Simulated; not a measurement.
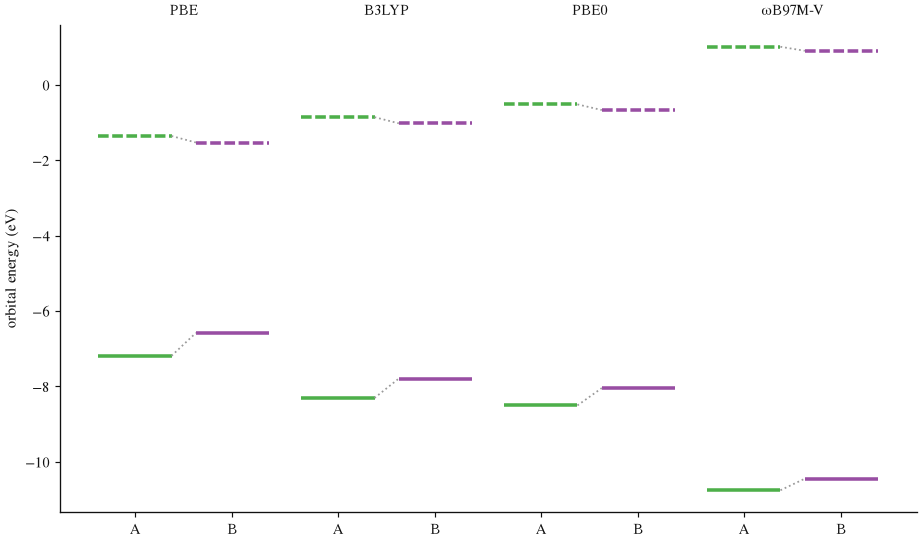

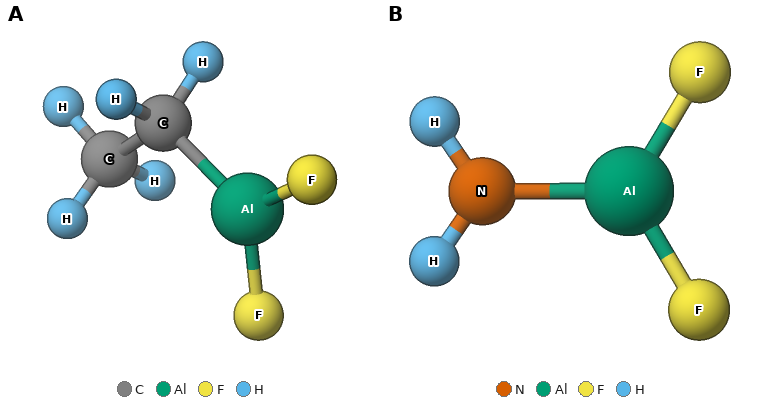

One change: A, C₂H₅AlF₂ (SMILES C[CH2][Al]([F])[F]), becomes B, AlNH₂F₂ (SMILES [NH2][Al]([F])[F]). C₂H₅ on Al is replaced by NH₂. HOMO (solid) and LUMO (dashed) computed in def2-TZVPP at PBE0-D4/def2-TZVP geometries, both minima by their frequencies, gas phase. Empty levels above zero depend strongly on the basis.

### What does the change do to HOMO and LUMO?

PBE: the HOMO rises by 0.61 eV, the LUMO falls by 0.17 eV, and the separation goes from 5.83 to 5.05 eV. B3LYP: the HOMO rises by 0.52 eV, the LUMO falls by 0.16 eV, and the separation goes from 7.45 to 6.77 eV. PBE0: the HOMO rises by 0.46 eV, the LUMO falls by 0.15 eV, and the separation goes from 7.99 to 7.37 eV. ωB97M-V: the HOMO rises by 0.31 eV, the LUMO falls by 0.11 eV, and the separation goes from 11.77 to 11.35 eV.

### Do the functionals agree on the effect?

They agree on the direction for both levels; the HOMO shift lies between 0.31 and 0.61 eV and the LUMO shift between −0.17 and −0.11 eV, while the separations themselves differ by up to 6.3 eV between functionals.

Note: one conformer of each flexible molecule.
